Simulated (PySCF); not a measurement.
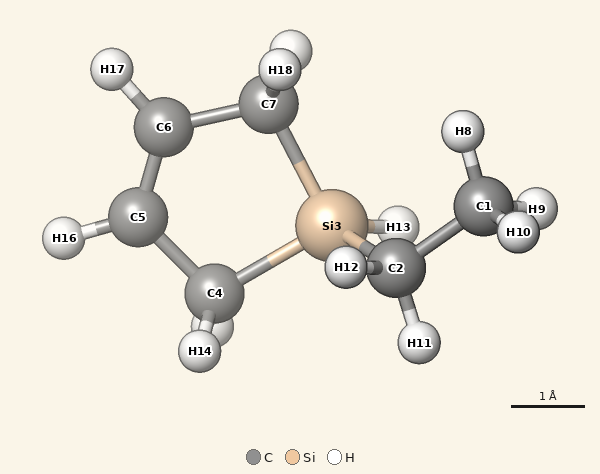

*The structure as given in the input (ball-and-stick view, seen at a tilt; atoms are numbered from 1 in the order of the input).*

Bond lengths as drawn: C–C 1.32 to 1.52 Å, C–H 1.08 to 1.09 Å, C–Si 1.90 to 1.91 Å and H–Si 1.47 Å.

## Run report: C6H12Si, NMR shielding calculation

C6H12Si, SMILES CC[SiH]1CC=CC1, computed with GIAO PBE0/IGLO-II NMR shielding, non-relativistic, gas phase (PySCF 2.14.0).

Some settings of this run were made unusual or wrong on purpose. The geometry comes from this level: GFN2-xTB. Figures and captions count atoms from 1; the log counts them from 0 in places.

## Output
```
final grid: 143640 points
cycle   1  E = -524.9160713390  dE =  6.490e-01  |g| = 5.237e-01  |ddm| = 3.251e+00
cycle   2  E = -524.8974888853  dE =  1.858e-02  |g| = 5.822e-01  |ddm| = 8.203e-01
cycle   3  E = -524.9845618934  dE = -8.707e-02  |g| = 4.117e-02  |ddm| = 4.636e-01
cycle   4  E = -524.9848972933  dE = -3.354e-04  |g| = 1.551e-02  |ddm| = 5.367e-02
cycle   5  E = -524.9849458692  dE = -4.858e-05  |g| = 5.793e-03  |ddm| = 1.881e-02
cycle   6  E = -524.9849538461  dE = -7.977e-06  |g| = 1.564e-03  |ddm| = 5.126e-03
cycle   7  E = -524.9849543886  dE = -5.425e-07  |g| = 5.686e-04  |ddm| = 1.532e-03
cycle   8  E = -524.9849544653  dE = -7.672e-08  |g| = 1.409e-04  |ddm| = 4.805e-04
cycle   9  E = -524.9849544703  dE = -5.024e-09  |g| = 2.300e-05  |ddm| = 1.441e-04
cycle  10  E = -524.9849544704  dE = -1.171e-10  |g| = 8.871e-06  |ddm| = 2.458e-05
cycle  11  E = -524.9849544705  dE = -1.648e-11  |g| = 1.542e-06  |ddm| = 7.349e-06
cycle  12  E = -524.9849544705  dE = -2.274e-12  |g| = 2.811e-07  |ddm| = 1.776e-06
cycle  13  E = -524.9849544705  dE =  9.095e-13  |g| = 9.813e-08  |ddm| = 4.798e-07
cycle  14  E = -524.9849544705  dE = -1.933e-12  |g| = 2.455e-08  |ddm| = 1.380e-07
cycle  15  E = -524.9849544705  dE =  1.933e-12  |g| = 1.055e-08  |ddm| = 1.743e-08
cycle  16  E = -524.9849544705  dE = -7.958e-13  |g| = 9.301e-09  |ddm| = 9.241e-09
cycle  17  E = -524.9849544705  dE =  1.023e-12  |g| = 9.628e-09  |ddm| = 1.034e-08
cycle  18  E = -524.9849544705  dE = -1.364e-12  |g| = 4.699e-09  |ddm| = 6.001e-09
cycle  19  E = -524.9849544705  dE =  2.842e-12  |g| = 3.548e-09  |ddm| = 1.623e-09
cycle  20  E = -524.9849544705  dE = -3.411e-13  |g| = 3.390e-09  |ddm| = 2.133e-09
cycle  21  E = -524.9849544705  dE = -3.297e-12  |g| = 4.569e-09  |ddm| = 6.847e-09
cycle  22  E = -524.9849544705  dE =  2.387e-12  |g| = 5.532e-09  |ddm| = 4.523e-09
cycle  23  E = -524.9849544705  dE = -9.095e-13  |g| = 2.647e-09  |ddm| = 3.472e-09
cycle  24  E = -524.9849544705  dE = -7.958e-13  |g| = 1.299e-09  |ddm| = 1.589e-09
cycle  25  E = -524.9849544705  dE =  2.274e-12  |g| = 1.794e-09  |ddm| = 1.322e-09
cycle  26  E = -524.9849544705  dE = -2.842e-12  |g| = 8.243e-10  |ddm| = 1.511e-09
cycle  27  E = -524.9849544705  dE =  1.137e-13  |g| = 1.114e-09  |ddm| = 5.180e-10
cycle  28  E = -524.9849544705  dE =  9.095e-13  |g| = 1.267e-09  |ddm| = 3.438e-10
cycle  29  E = -524.9849544705  dE =  1.137e-13  |g| = 1.279e-09  |ddm| = 3.131e-10
cycle  30  E = -524.9849544705  dE =  5.684e-13  |g| = 7.729e-10  |ddm| = 6.191e-10
cycle  31  E = -524.9849544705  dE = -3.411e-13  |g| = 5.500e-10  |ddm| = 7.112e-10
cycle  32  E = -524.9849544705  dE = -9.095e-13  |g| = 5.065e-10  |ddm| = 3.850e-10
cycle  33  E = -524.9849544705  dE =  3.411e-13  |g| = 5.179e-10  |ddm| = 1.488e-10
cycle  34  E = -524.9849544705  dE =  1.478e-12  |g| = 6.301e-10  |ddm| = 2.660e-10
cycle  35  E = -524.9849544705  dE = -9.095e-13  |g| = 4.272e-10  |ddm| = 1.561e-10
cycle  36  E = -524.9849544705  dE =  5.684e-13  |g| = 2.183e-10  |ddm| = 1.752e-10
cycle  37  E = -524.9849544705  dE = -7.958e-13  |g| = 1.564e-10  |ddm| = 1.672e-10
cycle  38  E = -524.9849544705  dE =  1.478e-12  |g| = 2.734e-10  |ddm| = 1.522e-10
cycle  39  E = -524.9849544705  dE = -1.023e-12  |g| = 3.044e-10  |ddm| = 9.385e-11
cycle  40  E = -524.9849544705  dE =  5.684e-13  |g| = 2.541e-10  |ddm| = 8.539e-11
cycle  41  E = -524.9849544705  dE = -1.251e-12  |g| = 1.589e-10  |ddm| = 8.119e-11
cycle  42  E = -524.9849544705  dE =  1.023e-12  |g| = 1.010e-10  |ddm| = 7.103e-11
cycle  43  E = -524.9849544705  dE = -6.821e-13  |g| = 9.419e-11  |ddm| = 9.600e-11
cycle  44  E = -524.9849544705  dE =  0.000e+00  |g| = 1.432e-10  |ddm| = 5.259e-11
converged SCF energy = -524.9849544705

GIAO shielding tensors (ppm)
atom      isotropic    diamagn.    paramagn.     s11        s22        s33       span
  0 C      178.490     242.061     -63.572    171.644    173.026    190.800     19.156
  1 C      178.983     245.806     -66.823    174.795    176.181    185.973     11.178
  2 Si     353.561     880.771    -527.211    310.523    367.899    382.259     71.736
  3 C      170.020     248.693     -78.673    158.484    160.881    190.694     32.210
  4 C       51.749     252.117    -200.369    -56.431     68.255    143.421    199.852
  5 C       52.192     251.869    -199.678    -56.049     69.148    143.475    199.524
  6 C      171.051     248.390     -77.338    158.745    162.974    191.434     32.689
  7 H       31.146      30.053       1.092     25.959     30.851     36.628     10.669
  8 H       31.135      29.491       1.644     26.745     29.281     37.380     10.635
  9 H       30.714      28.574       2.140     25.589     28.124     38.429     12.840
 10 H       31.188      31.476      -0.288     25.927     30.398     37.238     11.311
 11 H       31.354      32.205      -0.851     26.840     30.590     36.632      9.792
 12 H       27.173      31.047      -3.875     24.304     25.227     31.987      7.683
 13 H       30.615      31.777      -1.162     26.283     29.002     36.561     10.278
 14 H       30.374      31.000      -0.626     25.866     28.060     37.197     11.331
 15 H       25.983      29.094      -3.111     23.798     26.477     27.674      3.876
 16 H       25.975      29.266      -3.291     23.768     26.553     27.603      3.835
 17 H       30.511      32.049      -1.537     25.866     29.375     36.293     10.427
 18 H       30.368      31.214      -0.845     25.772     28.234     37.099     11.327
```

This output came from the following input.

## Input
```
{"job": {"kind": "nmr", "xc": "PBE0", "basis": "IGLO-II", "pop": false, "scf": {"conv": 1e-15, "max_cycle": 89}}, "charge": 0, "multiplicity": 1}
C     -2.750362     0.448836     0.041851
C     -1.614982    -0.237530    -0.708817
Si    -0.109616    -0.598764     0.400740
C      1.387095    -1.284189    -0.567025
C      2.444648    -0.236625    -0.391367
C      2.178227     0.832713     0.337027
C      0.824565     0.968400     0.968093
H     -2.417351     1.394580     0.462943
H     -3.101188    -0.178881     0.857303
H     -3.591131     0.648777    -0.620748
H     -1.986986    -1.170477    -1.134383
H     -1.315944     0.389444    -1.550983
H     -0.491461    -1.455822     1.535786
H      1.193512    -1.443439    -1.629155
H      1.746407    -2.236806    -0.175951
H      3.402961    -0.387568    -0.868456
H      2.902337     1.619199     0.497944
H      0.358433     1.902909     0.650635
H      0.931032     1.034496     2.051906
```

The first line tells a small driver script what to run in PySCF; the rest is the geometry in Å.

Run as:
```bash
OMP_NUM_THREADS=1 python <driver script> task.json out
```

## Outcome

```csv
quantity,value
outcome,converged
total energy,−524.984954 hartree
HOMO,−6.90 eV
LUMO,0.82 eV
dipole moment,0.57 D
"isotropic shielding, C",51.7 to 179.0 ppm
"isotropic shielding, Si",353.6 ppm
"isotropic shielding, H",26.0 to 31.4 ppm
hardware,"1 CPU thread, shared host"
wall time,76 s
peak memory,0.95 GiB
```

Some settings of this run were drawn to be unusual or wrong. It converged; results that depend on the unusual settings are not reference values.

Hardware used: one thread of Arm Neoverse V1. The machine was shared with other jobs.
